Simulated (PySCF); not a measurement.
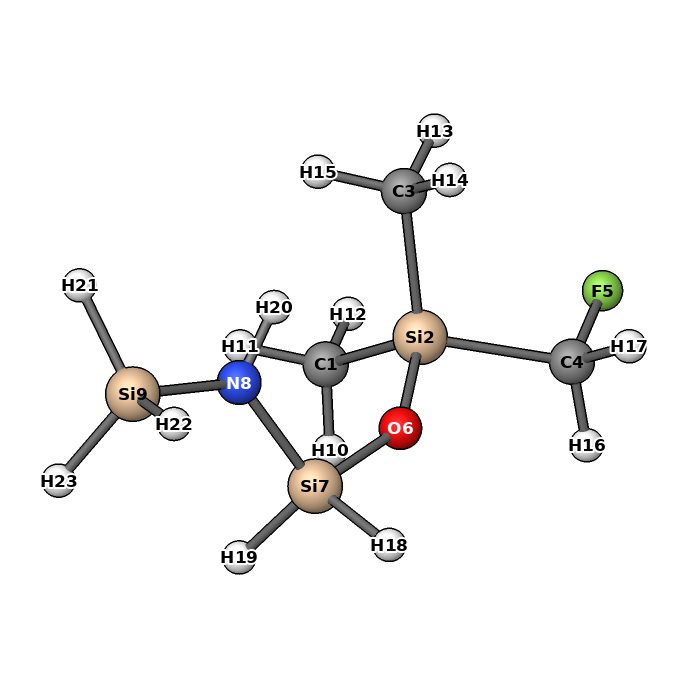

The questions are on ESP-fitted charges. Computed geometry: GFN2-xTB optimisation. No frequency run is at hand to confirm it as a minimum. Properties computed with PBE0/pcSseg-1, gas phase (PySCF 2.14.0).

Give the ESP-fitted charges atom by atom.

| atom | value (e) |
| --- | --- |
| C1 | −0.72 |
| Si2 | 1.02 |
| C3 | −0.73 |
| C4 | −0.13 |
| F5 | −0.25 |
| O6 | −0.71 |
| Si7 | 0.87 |
| N8 | −0.82 |
| Si9 | 0.51 |
| H10 | 0.17 |
| H11 | 0.17 |
| H12 | 0.16 |
| H13 | 0.17 |
| H14 | 0.16 |
| H15 | 0.16 |
| H16 | 0.09 |
| H17 | 0.09 |
| H18 | −0.15 |
| H19 | −0.14 |
| H20 | 0.38 |
| H21 | −0.10 |
| H22 | −0.12 |
| H23 | −0.09 |

The geometry is semi-empirical. Around Si such bond lengths and angles can be off by a tenth of an ångström or more and by several degrees, and values that hang on the shape move with them.

Run time: the PBE0/pcSseg-1 NMR shielding run behind this (23 atoms in its input) took 54 s on one thread (processor not recorded).
